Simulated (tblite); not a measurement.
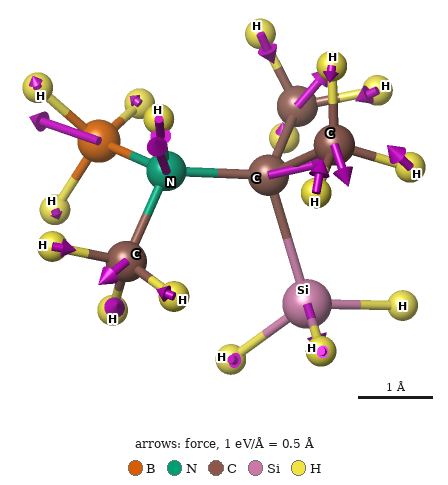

Starting geometry of C4H16BNSi with the computed forces as purple arrows. A ball-and-stick model, seen at a tilt.

The calculation used GFN2-xTB geometry optimisation, gas phase (tblite). 

### What follows when this structure is relaxed?

It isn't relaxed: the largest force vector, on the B atom, is 2.53 eV/Å. The final displacements have little in common with the starting forces (cosine between the two patterns 0.18). After 96 geometry steps the energy has fallen by 26.4 kcal/mol. An H atom moves most after the best rigid fit: 1.01 Å. By element the largest moves are H 1.01 Å, C 0.45 Å, B 0.29 Å, Si 0.24 Å, N 0.08 Å. Near-neighbour distances that change, for instance: C–Si 2.813 → 3.158 Å, B–N 1.527 → 1.655 Å, C–Si 1.873 → 1.929 Å, C–N 1.431 → 1.483 Å. Bond angles that change, for instance: B–N–H 108.7° → 101.7°, H–B–H 105.4° → 112.2°, H–B–H 106.8° → 113.2°. Among other motions, groups turn about B–N by about 50°, C–N by about 25°.

The GFN2-xTB geometry optimisation behind this (23 atoms in its input) took 1.3 s (wall time) on one thread of Arm Neoverse N1, with a peak memory of 0.18 GiB. The host was shared with other jobs, which can slow a run.
